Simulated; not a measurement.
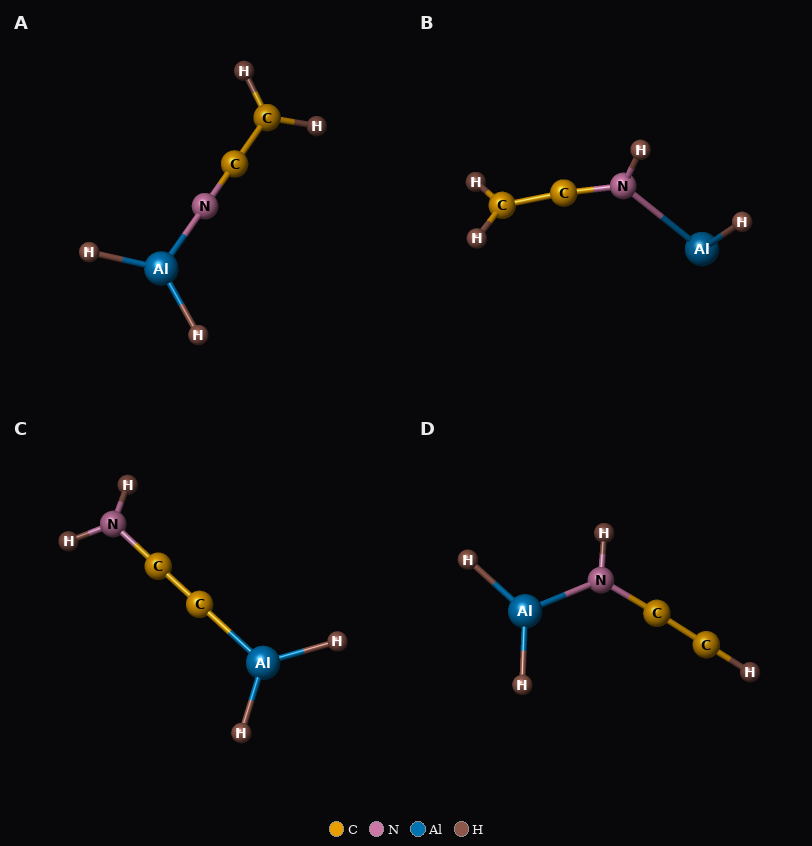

4 stationary structures of one formula. Geometries: PBE0-D4/def2-TZVP. Electronic energies: PBE0-D4/def2-TZVPP, without zero-point energy. No frequency run is at hand to confirm each as a minimum. Each is one conformer, not always the lowest.

Which structure is the most stable?

A is lowest; D lies 20.9 kcal/mol above it (Cs), C lies 26.2 kcal/mol above it, B lies 44.6 kcal/mol above it (C1).

Run times: 4 timed runs behind this (PBE0-D4/def2-TZVPP; inputs of 8 atoms) took 2.4 to 2.6 s of wall time each, on 2 threads of Intel Xeon Platinum 8259CL. The hosts were shared, and the program was a development build.
